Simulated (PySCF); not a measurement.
# HF-D3(0)/def2-mTZVP (sfX2C, density fitting with aug-cc-pvtz-jkfit) run of BClO (SMILES O=BCl)

Aim: the electrostatic solvation energy at fixed shape (ddCOSMO, water) of BClO at HF-D3(0)/def2-mTZVP (sfX2C, density fitting with aug-cc-pvtz-jkfit), from 2 runs. 

The results are computed with PySCF 2.14.0.

14 further runs of the same task are left out: 3 for a faulty analytic Hessian, 4 that didn't finish, 7 set aside as unsound or not needed.

## Step 1: The molecule

The species is BClO (3 atoms), meant as a singlet with charge 0. As SMILES, `O=BCl`. The coordinates come from a GFN2-xTB relaxation.

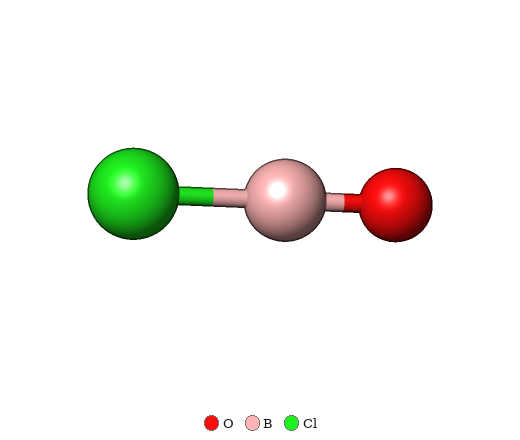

Viewed from a chosen angle; oxygen red, boron pink, chlorine green.

## Step 2: The energy at HF-D3(0)/def2-mTZVP (sfX2C, density fitting with aug-cc-pvtz-jkfit)

File mol.sdf:

```

     RDKit          3D

  3  2  0  0  0  0  0  0  0  0999 V2000
    1.0196    0.6062    0.6270 O   0  0  0  0  0  0  0  0  0  0  0  0
    0.1131    0.0666    0.0695 B   0  0  0  0  0  0  0  0  0  0  0  0
   -1.1326   -0.6728   -0.6965 Cl  0  0  0  0  0  0  0  0  0  0  0  0
  2  1  2  0
  3  2  1  0
M  END
$$$$
```

File input.py:

```python
from pyscf import gto
from rdkit import Chem

rd = Chem.MolFromMolFile('mol.sdf', removeHs=False, sanitize=False)
xyz = rd.GetConformer().GetPositions()
geom = [(a.GetSymbol(), tuple(x)) for a, x in zip(rd.GetAtoms(), xyz)]
for s, x in geom:
    print('%-2s %12.6f %12.6f %12.6f' % (s, *x))

molecule = gto.Mole()
molecule.atom = geom
molecule.verbose = 4
molecule.basis = 'def2-mtzvp'
molecule.max_memory = 1860
molecule.charge = 0
molecule.build()

mf = molecule.RHF()
mf = mf.x2c()
mf = mf.density_fit(auxbasis='aug-cc-pvtz-jkfit')
mf.disp = 'd3zero'
mf.kernel()

e_tot = mf.e_tot
print('E = %.10f Eh' % e_tot)
mf.analyze()
```

Command:

```sh
$ OMP_NUM_THREADS=1 python input.py
```

What it wrote:

```text
O      1.019600     0.606200     0.627000
B      0.113100     0.066600     0.069500
Cl    -1.132600    -0.672800    -0.696500

PySCF version 2.14.0

[INPUT] num. atoms = 3
[INPUT] num. electrons = 30
[INPUT] charge = 0
[INPUT] spin (= nelec alpha-beta = 2S) = 0
[INPUT] symmetry False subgroup None
[INPUT] Mole.unit = angstrom
[INPUT] Symbol           X                Y                Z      unit          X                Y                Z       unit  Magmom
[INPUT]  1 O      1.019600000000   0.606200000000   0.627000000000 AA    1.926764756607   1.145551976711   1.184858280102 Bohr   0.0
[INPUT]  2 B      0.113100000000   0.066600000000   0.069500000000 AA    0.213728024688   0.125855759896   0.131335965657 Bohr   0.0
[INPUT]  3 Cl    -1.132600000000  -0.672800000000  -0.696500000000 AA   -2.140303808682  -1.271407736607  -1.316194245760 Bohr   0.0

nuclear repulsion = 70.6026449035856
number of shells = 29
number of NR pGTOs = 119
number of NR cGTOs = 65
basis = def2-mtzvp
ecp = {}

******** <class 'pyscf.df.df_jk.DFsfX2C1eRHF'> ********
method = DFsfX2C1eRHF
initial guess = minao
damping factor = 0
level_shift factor = 0
DIIS = <class 'pyscf.scf.diis.CDIIS'>
diis_start_cycle = 1
diis_space = 8
diis_damp = 0
SCF conv_tol = 1e-09
SCF conv_tol_grad = None
SCF max_cycles = 50
direct_scf = False

******** <class 'pyscf.x2c.sfx2c1e.SpinFreeX2CHelper'> ********
approx = 1e
xuncontract = 1
Set gradient conv threshold to 3.16228e-05
Initial guess from minao.
******** <class 'pyscf.df.df.DF'> ********
auxbasis = aug-cc-pvtz-jkfit
Calc dispersion correction with DFTD3.
Parameters: xc=hf, version=d3zero, atm=False
init E= -560.904360142969
  HOMO = -0.47376196281579  LUMO = 0.0380772097554569  gap/eV = 13.92785
cycle= 1 E= -560.350991914138  delta_E= 0.553  |g|= 0.723  |ddm|= 1.51
  HOMO = -0.416234031835022  LUMO = 0.0714083845019289  gap/eV = 13.26943
cycle= 2 E= -560.397651868917  delta_E= -0.0467  |g|= 0.653  |ddm|= 0.804
  HOMO = -0.506267945711895  LUMO = 0.085048894792024  gap/eV = 16.09055
cycle= 3 E= -560.473412802598  delta_E= -0.0758  |g|= 0.0449  |ddm|= 0.38
  HOMO = -0.496365761177506  LUMO = 0.0895756161394061  gap/eV = 15.94428
cycle= 4 E= -560.474405846329  delta_E= -0.000993  |g|= 0.0165  |ddm|= 0.0849
  HOMO = -0.499208201322315  LUMO = 0.0882514336154898  gap/eV = 15.98559
cycle= 5 E= -560.474539553472  delta_E= -0.000134  |g|= 0.00538  |ddm|= 0.0323
  HOMO = -0.498868276447089  LUMO = 0.0882891632622318  gap/eV = 15.97737
cycle= 6 E= -560.474554461194  delta_E= -1.49e-05  |g|= 0.00151  |ddm|= 0.0124
  HOMO = -0.498775832171026  LUMO = 0.0883146057015693  gap/eV = 15.97554
cycle= 7 E= -560.474555426097  delta_E= -9.65e-07  |g|= 0.000373  |ddm|= 0.00282
  HOMO = -0.498804787602242  LUMO = 0.0883187688920017  gap/eV = 15.97645
cycle= 8 E= -560.474555484233  delta_E= -5.81e-08  |g|= 7.39e-05  |ddm|= 0.000647
  HOMO = -0.498801994305319  LUMO = 0.0883222029475093  gap/eV = 15.97646
cycle= 9 E= -560.474555486716  delta_E= -2.48e-09  |g|= 1.14e-05  |ddm|= 0.000116
  HOMO = -0.498801671653851  LUMO = 0.0883220038434516  gap/eV = 15.97645
cycle= 10 E= -560.474555486805  delta_E= -8.82e-11  |g|= 2.73e-06  |ddm|= 2.13e-05
  HOMO = -0.498801641918983  LUMO = 0.088321981477506  gap/eV = 15.97645
Extra cycle  E= -560.474555486809  delta_E= -4.77e-12  |g|= 1.28e-06  |ddm|= 3.74e-06
converged SCF energy = -560.474555486809
E = -560.4745554868 Eh
**** SCF Summaries ****
Total Energy =                        -560.474555486809436
Nuclear Repulsion Energy =              70.602644903585627
One-electron Energy =                 -912.850205200924620
Two-electron Energy =                  281.773597314025380
Two-electron Coulomb Energy =          321.562564300069653
DFT Exchange-Correlation Energy =      -39.788966986044272
HOMO-LUMO gap [eV] =                    15.976447557702972
Empirical Dispersion Energy =           -0.000592503495897
**** MO energy ****
MO #1   energy= -105.312842844949  occ= 2
MO #2   energy= -20.5712583663084  occ= 2
MO #3   energy= -10.7053600826808  occ= 2
MO #4   energy= -8.1222889370804   occ= 2
MO #5   energy= -8.11890639797521  occ= 2
MO #6   energy= -8.11890639788773  occ= 2
MO #7   energy= -7.69539901232286  occ= 2
MO #8   energy= -1.33935255447694  occ= 2
MO #9   energy= -1.1996816827363   occ= 2
MO #10  energy= -0.687875317144183 occ= 2
MO #11  energy= -0.626386900893507 occ= 2
MO #12  energy= -0.577821175517884 occ= 2
MO #13  energy= -0.577821164952992 occ= 2
MO #14  energy= -0.498801661663059 occ= 2
MO #15  energy= -0.498801641918983 occ= 2
MO #16  energy= 0.088321981477506  occ= 0
MO #17  energy= 0.145268525863784  occ= 0
MO #18  energy= 0.145268641783928  occ= 0
MO #19  energy= 0.194750074260532  occ= 0
MO #20  energy= 0.237612836965767  occ= 0
MO #21  energy= 0.239173784709821  occ= 0
MO #22  energy= 0.239180244371883  occ= 0
MO #23  energy= 0.375746518202384  occ= 0
MO #24  energy= 0.471511779125742  occ= 0
MO #25  energy= 0.47151179066442   occ= 0
MO #26  energy= 0.476911885202556  occ= 0
MO #27  energy= 0.476911885205243  occ= 0
MO #28  energy= 0.517436727596356  occ= 0
MO #29  energy= 0.610141312480773  occ= 0
MO #30  energy= 0.610141481964389  occ= 0
MO #31  energy= 0.631033856020689  occ= 0
MO #32  energy= 0.764364436304973  occ= 0
MO #33  energy= 0.764364457158181  occ= 0
MO #34  energy= 0.856948076306232  occ= 0
MO #35  energy= 0.856953253270265  occ= 0
MO #36  energy= 0.856953255433406  occ= 0
MO #37  energy= 0.992323449279297  occ= 0
MO #38  energy= 0.996697864834851  occ= 0
MO #39  energy= 0.996699158468433  occ= 0
MO #40  energy= 1.07490479341791   occ= 0
MO #41  energy= 1.21055802419236   occ= 0
MO #42  energy= 1.21055839172224   occ= 0
MO #43  energy= 1.26287387954066   occ= 0
MO #44  energy= 1.36632496496879   occ= 0
MO #45  energy= 1.54916384383193   occ= 0
MO #46  energy= 1.77356702834787   occ= 0
MO #47  energy= 1.77356702835829   occ= 0
MO #48  energy= 1.94329744537094   occ= 0
MO #49  energy= 1.94329855543636   occ= 0
MO #50  energy= 2.51508999878029   occ= 0
MO #51  energy= 2.51508999878227   occ= 0
MO #52  energy= 2.58733886966249   occ= 0
MO #53  energy= 2.58734019606723   occ= 0
MO #54  energy= 2.65925953160258   occ= 0
MO #55  energy= 2.87092520238462   occ= 0
MO #56  energy= 2.93240491133779   occ= 0
MO #57  energy= 2.93240500152      occ= 0
MO #58  energy= 3.29687173600994   occ= 0
MO #59  energy= 3.2968767147855    occ= 0
MO #60  energy= 3.36283058112637   occ= 0
MO #61  energy= 3.57934229623043   occ= 0
MO #62  energy= 4.53761436800805   occ= 0
MO #63  energy= 14.7946133461916   occ= 0
MO #64  energy= 25.0599615879252   occ= 0
MO #65  energy= 44.661400429314    occ= 0
 ** Mulliken pop on meta-lowdin orthogonal AOs  **
 ** Mulliken pop  **
pop of  0 O 1s            2.00000
pop of  0 O 2s            1.61407
pop of  0 O 3s            0.00586
pop of  0 O 4s            0.00089
pop of  0 O 5s            0.00003
pop of  0 O 2px           1.64954
pop of  0 O 2py           1.59598
pop of  0 O 2pz           1.59806
pop of  0 O 3px           0.00086
pop of  0 O 3py           0.00140
pop of  0 O 3pz           0.00138
pop of  0 O 4px           0.00091
pop of  0 O 4py           0.00107
pop of  0 O 4pz           0.00107
pop of  0 O 3dxy          0.00572
pop of  0 O 3dyz          0.00271
pop of  0 O 3dz^2         0.00258
pop of  0 O 3dxz          0.00594
pop of  0 O 3dx2-y2       0.00407
pop of  0 O 4dxy          0.00058
pop of  0 O 4dyz          0.00025
pop of  0 O 4dz^2         0.00016
pop of  0 O 4dxz          0.00061
pop of  0 O 4dx2-y2       0.00030
pop of  1 B 1s            1.99987
pop of  1 B 2s            0.60793
pop of  1 B 3s            0.01496
pop of  1 B 4s            0.00020
pop of  1 B 5s            0.00107
pop of  1 B 2px           0.67129
pop of  1 B 2py           0.58229
pop of  1 B 2pz           0.58576
pop of  1 B 3px           0.02091
pop of  1 B 3py           0.01119
pop of  1 B 3pz           0.01156
pop of  1 B 4px           0.00173
pop of  1 B 4py           0.00076
pop of  1 B 4pz           0.00080
pop of  1 B 3dxy          0.00325
pop of  1 B 3dyz          0.00199
pop of  1 B 3dz^2         0.00317
pop of  1 B 3dxz          0.00325
pop of  1 B 3dx2-y2       0.00424
pop of  2 Cl 1s           1.99996
pop of  2 Cl 2s           1.99988
pop of  2 Cl 3s           1.75567
pop of  2 Cl 4s           0.00467
pop of  2 Cl 5s           0.00021
pop of  2 Cl 2px          2.00000
pop of  2 Cl 2py          2.00000
pop of  2 Cl 2pz          2.00000
pop of  2 Cl 3px          1.62022
pop of  2 Cl 3py          1.78414
pop of  2 Cl 3pz          1.77750
pop of  2 Cl 4px          0.00612
pop of  2 Cl 4py          0.00405
pop of  2 Cl 4pz          0.00414
pop of  2 Cl 5px          0.00015
pop of  2 Cl 5py          0.00021
pop of  2 Cl 5pz          0.00021
pop of  2 Cl 3dxy         0.00650
pop of  2 Cl 3dyz         0.00293
pop of  2 Cl 3dz^2        0.00237
pop of  2 Cl 3dxz         0.00682
pop of  2 Cl 3dx2-y2      0.00400
 ** Mulliken atomic charges  **
charge of    0O =     -0.49403
charge of    1B =      0.47378
charge of    2Cl =      0.02025
Dipole moment(X, Y, Z, Debye): -2.36468, -1.40814, -1.45431
```

Wall time 1.1 s (1 thread of AMD EPYC 7B13 (Zen 3), shared host); peak memory 0.16 GiB.

(Part 1 of 2 ends here.)
